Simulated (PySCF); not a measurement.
# C6H4BrNO2: the cost of one run

Computed with PySCF 2.14.0, with density-fitted response routines of our own, on a single molecule, in the gas phase or a continuum. Atoms are numbered from 0 throughout.

### Step 1. The molecule as given

14 atoms, charge 0, multiplicity 1; geometry from: GFN2-xTB.

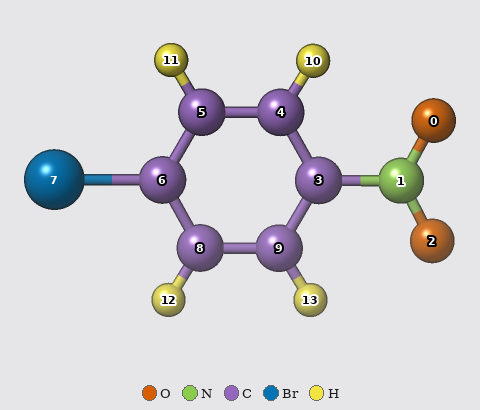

As it starts; oxygen orange, nitrogen green, carbon purple, bromine blue, hydrogen yellow, atoms numbered; sticks join atoms by distance.

### Step 2. Optimising the geometry at PBE0-D3(BJ)/def2-SVP

What the job is given:

```
{"job": {"xc": "PBE0", "basis": "def2-SVP", "d3": "d3bj", "grid": 1, "kind": "geom"}, "charge": 0, "multiplicity": 1}
O     -2.928165     0.949826     0.469318
N     -2.353766    -0.082307     0.200979
O     -2.892721    -1.153450     0.029403
C     -0.915860    -0.031929     0.076125
C     -0.257108     1.177267     0.267784
C      1.117127     1.225866     0.149873
C      1.812233     0.063391    -0.157832
Br     3.699650     0.129878    -0.319925
C      1.157329    -1.146603    -0.348519
C     -0.217123    -1.193768    -0.231637
H     -0.829580     2.060356     0.506849
H      1.647862     2.153691     0.294358
H      1.718884    -2.036700    -0.584866
H     -0.759439    -2.115990    -0.374076
```

The run is started by

```bash
> OMP_NUM_THREADS=1 python probes_run.py task.json out
```

This one command runs all jobs of the session in turn.

Q: Estimate the wall time and peak memory of this first job on 1 thread of Intel Xeon 6975P-C, shared host.

About 1.8 min, with a peak of 0.83 GiB.
